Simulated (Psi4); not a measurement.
**Polarizability calculation of AlH$_{2}$O$_{2}$**

AlH$_{2}$O$_{2}$, multiplicity 2, computed with HF/6-311++G(2d,2p), UHF (Psi4 1.11).

The geometry comes from this level: PBE0-D4/def2-TZVP.

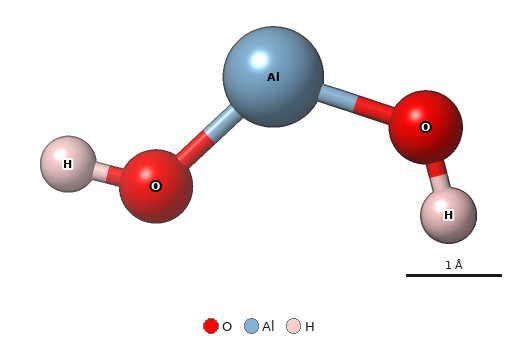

Figure 1. The structure as given in the input (ball-and-stick view, seen on its broad side). Sticks mark near contacts.

## Input file (calc.in)
```
memory 1600 MB

molecule {
  0 2
  O     -1.573500    -0.324600    -0.237500
  Al     0.018500    -0.825100     0.065000
  O      1.249400     0.348300     0.160000
  H     -1.809700     0.595800    -0.359200
  H      2.165100     0.131800     0.330400
  symmetry c1
}

set globals {
  basis 6-311++G(2d,2p)
  reference uhf
  puream true
  scf_type pk
  maxiter 150
}

energy_value, wavefunction = properties("scf", properties=['dipole_polarizabilities'], return_wfn=True)
```

Hardware: 1 thread of Intel Xeon (Granite Rapids), 128 GiB of memory available, shared host.

Launched with:
```bash
psi4 calc.in calc.out -n 1
```

## What the program printed
```
Psi4 1.11 release

   => Loading Basis Set <=

    Name: 6-311++G(2D,2P)
    Role: ORBITAL
    Keyword: BASIS

         ---------------------------------------------------------
                                   SCF
                              UHF Reference
                        1 Threads,   1525 MiB Core
         ---------------------------------------------------------

  ==> Geometry <==

    Molecular point group: c1
    Full point group: C1

    Geometry (in Angstrom), charge = 0, multiplicity = 2:

       Center              X                  Y                   Z               Mass
    ------------   -----------------  -----------------  -----------------  -----------------
         O           -1.502556830410     0.022196666282    -0.245455279299    15.994914619570
         AL           0.089443169590    -0.478303333718     0.057044720701    26.981538530000
         O            1.320343169590     0.695096666282     0.152044720701    15.994914619570
         H           -1.738756830410     0.942596666282    -0.367155279299     1.007825032230
         H            2.236043169590     0.478596666282     0.322444720701     1.007825032230

  Running in c1 symmetry.

  Rotational constants: A =      1.33435  B =      0.22076  C =      0.18942 [cm^-1]
  Rotational constants: A =  40002.84079  B =   6618.33676  C =   5678.79953 [MHz]
  Nuclear repulsion =   93.602370597255344

  Charge       = 0
  Multiplicity = 2
  Electrons    = 31
  Nalpha       = 16
  Nbeta        = 15

  ==> Algorithm <==

  SCF Algorithm Type is PK.
  DIIS enabled.
  MOM disabled.
  Fractional occupation disabled.
  Guess Type is SAD.
  Energy threshold   = 1.00e-06
  Density threshold  = 1.00e-06
  Integral threshold = 1.00e-12

  ==> Primary Basis <==

  Basis Set: 6-311++G(2D,2P)
    Blend: 6-311++G(2D,2P)
    Number of shells: 49
    Number of basis functions: 109
    Number of Cartesian functions: 115
    Spherical Harmonics?: true
    Max angular momentum: 2

  ==> Integral Setup <==

  Using in-core PK algorithm.
   Calculation information:
      Number of atoms:                   5
      Number of AO shells:              49
      Number of primitives:             82
      Number of atomic orbitals:       115
      Number of basis functions:       109

      Integral cutoff                 1.00e-12
      Number of threads:                 1

  Performing in-core PK
  Using 35946020 doubles for integral storage.
  We computed 672264 shell quartets total.
  Whereas there are 750925 unique shell quartets.

  ==> DiskJK: Disk-Based J/K Matrices <==

    J tasked:                  Yes
    K tasked:                  Yes
    wK tasked:                  No
    Memory [MiB]:             1144
    Schwarz Cutoff:          1E-12

  Minimum eigenvalue in the overlap matrix is 7.4117030952E-04.
  Reciprocal condition number of the overlap matrix is 1.0082593598E-04.
    Using symmetric orthogonalization.

  ==> Pre-Iterations <==

  SCF Guess: Superposition of Atomic Densities via on-the-fly atomic UHF (no occupation information).

   -------------------------
    Irrep   Nso     Nmo
   -------------------------
     A        109     109
   -------------------------
    Total     109     109
   -------------------------

  ==> Iterations <==

                        Total Energy        Delta E     RMS |[F,P]|

   @UHF iter SAD:  -391.65513856278727   -3.91655e+02   0.00000e+00
   @UHF iter   1:  -392.71918167951787   -1.06404e+00   7.08793e-03 ADIIS/DIIS
   @UHF iter   2:  -392.84141417643502   -1.22232e-01   5.25602e-03 ADIIS/DIIS
   @UHF iter   3:  -392.95266596349978   -1.11252e-01   3.67844e-04 ADIIS/DIIS
   @UHF iter   4:  -392.95469113842773   -2.02517e-03   1.18590e-04 ADIIS/DIIS
   @UHF iter   5:  -392.95501011477683   -3.18976e-04   4.52608e-05 DIIS
   @UHF iter   6:  -392.95505655356146   -4.64388e-05   2.12980e-05 DIIS
   @UHF iter   7:  -392.95506349906378   -6.94550e-06   6.76828e-06 DIIS
   @UHF iter   8:  -392.95506452982073   -1.03076e-06   2.38720e-06 DIIS
   @UHF iter   9:  -392.95506465132263   -1.21502e-07   9.39758e-07 DIIS
  Energy and wave function converged.

  ==> Post-Iterations <==

   @Spin Contamination Metric:   2.167751410E-03
   @S^2 Expected:                7.500000000E-01
   @S^2 Observed:                7.521677514E-01
   @S   Expected:                5.000000000E-01
   @S   Observed:                5.000000000E-01

    Orbital Energies [Eh]
    ---------------------

    Alpha Occupied:

       1A    -58.494691     2A    -20.544484     3A    -20.538560
       4A     -4.904976     5A     -3.221424     6A     -3.218138
       7A     -3.216904     8A     -1.316623     9A     -1.304411
      10A     -0.700209    11A     -0.676503    12A     -0.547411
      13A     -0.524391    14A     -0.510429    15A     -0.489152
      16A     -0.325520

    Alpha Virtual:

      17A      0.040387    18A      0.048705    19A      0.054365
      20A      0.067633    21A      0.091091    22A      0.102212
      23A      0.104987    24A      0.151676    25A      0.168198
      26A      0.251559    27A      0.273170    28A      0.275543
      29A      0.287623    30A      0.293290    31A      0.304551
      32A      0.306391    33A      0.327384    34A      0.343907
      35A      0.351876    36A      0.384374    37A      0.422841
      38A      0.426744    39A      0.439492    40A      0.475001
      41A      0.487410    42A      0.529318    43A      0.696717
      44A      0.737579    45A      0.749290    46A      0.802656
      47A      0.920415    48A      0.923445    49A      0.925708
      50A      0.954110    51A      0.964794    52A      1.066953
      53A      1.092120    54A      1.178816    55A      1.289205
      56A      1.304634    57A      1.327915    58A      1.371805
      59A      1.410436    60A      1.498549    61A      1.520157
      62A      1.552399    63A      1.581110    64A      1.584930
      65A      1.632591    66A      1.669261    67A      1.812738
      68A      1.888981    69A      1.899272    70A      1.928492
      71A      2.021089    72A      2.076150    73A      2.100159
      74A      2.166146    75A      2.530973    76A      2.547613
      77A      2.716786    78A      2.781373    79A      3.045257
      80A      3.123532    81A      4.108769    82A      4.111765
      83A      4.223013    84A      4.310985    85A      4.543396
      86A      4.581827    87A      4.822489    88A      5.572383
      89A      5.596195    90A      5.658431    91A      5.694767
      92A      6.351309    93A      6.405508    94A      7.338003
      95A      7.349234    96A      7.398953    97A      7.445148
      98A      7.455788    99A      7.468635   100A      7.706085
     101A      7.734821   102A      7.956883   103A      7.982860
     104A      8.747855   105A      8.906500   106A      9.161553
     107A     51.653248   108A     51.680820   109A    122.986983

    Beta Occupied:

       1A    -58.489019     2A    -20.541029     3A    -20.536589
       4A     -4.894733     5A     -3.213957     6A     -3.213210
       7A     -3.207834     8A     -1.307570     9A     -1.297581
      10A     -0.689895    11A     -0.667581    12A     -0.524529
      13A     -0.518086    14A     -0.509305    15A     -0.490176

    Beta Virtual:

      16A      0.014147    17A      0.052614    18A      0.055538
      19A      0.057490    20A      0.087685    21A      0.093135
      22A      0.126060    23A      0.136742    24A      0.175175
      25A      0.183336    26A      0.254363    27A      0.274995
      28A      0.282593    29A      0.295006    30A      0.297258
      31A      0.316031    32A      0.320249    33A      0.336733
      34A      0.348134    35A      0.379762    36A      0.414197
      37A      0.429971    38A      0.449467    39A      0.454832
      40A      0.494323    41A      0.504517    42A      0.549456
      43A      0.711256    44A      0.745592    45A      0.754643
      46A      0.817138    47A      0.924293    48A      0.927261
      49A      0.933186    50A      0.965693    51A      0.983596
      52A      1.076367    53A      1.108472    54A      1.181744
      55A      1.291169    56A      1.310438    57A      1.330361
      58A      1.377340    59A      1.412204    60A      1.504134
      61A      1.535290    62A      1.564417    63A      1.587367
      64A      1.593011    65A      1.640039    66A      1.671785
      67A      1.816506    68A      1.891830    69A      1.904445
      70A      1.931587    71A      2.025721    72A      2.077018
      73A      2.102221    74A      2.169558    75A      2.532428
      76A      2.549775    77A      2.721440    78A      2.784264
      79A      3.046453    80A      3.125003    81A      4.108429
      82A      4.112795    83A      4.223896    84A      4.312033
      85A      4.545200    86A      4.582690    87A      4.836215
      88A      5.572912    89A      5.596519    90A      5.667439
      91A      5.697469    92A      6.353348    93A      6.407504
      94A      7.343606    95A      7.351962    96A      7.404322
      97A      7.446920    98A      7.457725    99A      7.472235
     100A      7.710922   101A      7.740365   102A      7.960059
     103A      7.985952   104A      8.751105   105A      8.917295
     106A      9.164238   107A     51.655369   108A     51.682720
     109A    122.992743

    Final Occupation by Irrep:
              A
    DOCC [    15 ]
    SOCC [     1 ]
    NA   [    16 ]
    NB   [    15 ]

  @UHF Final Energy:  -392.95506465132263

   => Energetics <=

    Nuclear Repulsion Energy =             93.6023705972553444
    One-Electron Energy =                -732.4800373770043507
    Two-Electron Energy =                 245.9226021284263766
    Total Energy =                       -392.9550646513226297

  UHF NO Occupations:
  HONO-2 :   14  A 1.9996663
  HONO-1 :   15  A 1.9994116
  HONO-0 :   16  A 1.0000000
  LUNO+0 :   17  A 0.0005884
  LUNO+1 :   18  A 0.0003337
  LUNO+2 :   19  A 0.0001065
  LUNO+3 :   20  A 0.0000174

Computation Completed

Properties will be evaluated at   0.000000,   0.000000,   0.000000 [a0]

Properties computed using the SCF density matrix

 Multipole Moments:

 ------------------------------------------------------------------------------------
     Multipole            Electronic (a.u.)      Nuclear  (a.u.)        Total (a.u.)
 ------------------------------------------------------------------------------------

 L = 1.  Multiply by 2.5417464519 to convert [e a0] to [Debye]
 Dipole X            :          0.1816741            0.3823639            0.5640380
 Dipole Y            :         -1.8608982            1.7793598           -0.0815384
 Dipole Z            :          0.1944201           -0.0952680            0.0991521
 Magnitude           :                                                    0.5784622

 ------------------------------------------------------------------------------------

         ---------------------------------------------------------
                       CPSCF Linear Response Solver
         ---------------------------------------------------------

   ==> Requested Responses <==

    Dipole polarizabilities

   ==> Coupled-Perturbed UHF Solver <==

    Maxiter             =         100
    Convergence         =   1.000E-06
    Number of equations =           6
   -----------------------------------------------------
     Iter   Residual RMS      Max RMS  Remain  Time [s]
   -----------------------------------------------------
    Guess      1.962e+00    2.034e+00       3         2
        1      8.130e-01    8.485e-01       3         3
        2      3.689e-01    3.891e-01       3         4
        3      1.630e-01    1.990e-01       3         5
        4      6.555e-02    1.004e-01       3         6
        5      1.871e-02    2.401e-02       3         7
        6      7.640e-03    8.809e-03       3         9
        7      3.440e-03    4.129e-03       3        10
        8      1.488e-03    2.032e-03       3        11
        9      4.806e-04    6.069e-04       3        12
       10      1.679e-04    2.079e-04       3        13
       11      5.988e-05    7.406e-05       3        14
       12      2.435e-05    3.236e-05       3        14
       13      7.157e-06    9.103e-06       3        15
       14      2.757e-06    3.611e-06       3        16
       15      8.205e-07    1.065e-06       1        17
       16      6.075e-07    4.259e-07       0        18
   -----------------------------------------------------

    Solver has converged.

   ==> Response Properties <==

    => Dipole polarizabilities <=

              X          Y          Z
    ----- ---------- ---------- ----------
      X     38.84332    0.63673    0.00688
      Y      0.63673   32.34984    0.65024
      Z      0.00687    0.65025   38.43337

	total time  =         21 seconds =       0.35 minutes

    Psi4 run time: 0:00:20.72
```

## Summary

```csv
quantity,value
outcome,converged
total energy,−392.955065 hartree
basis functions,109
⟨S²⟩,0.752
dipole moment,1.47 D
wall time,22 s
peak memory,0.46 GiB
```
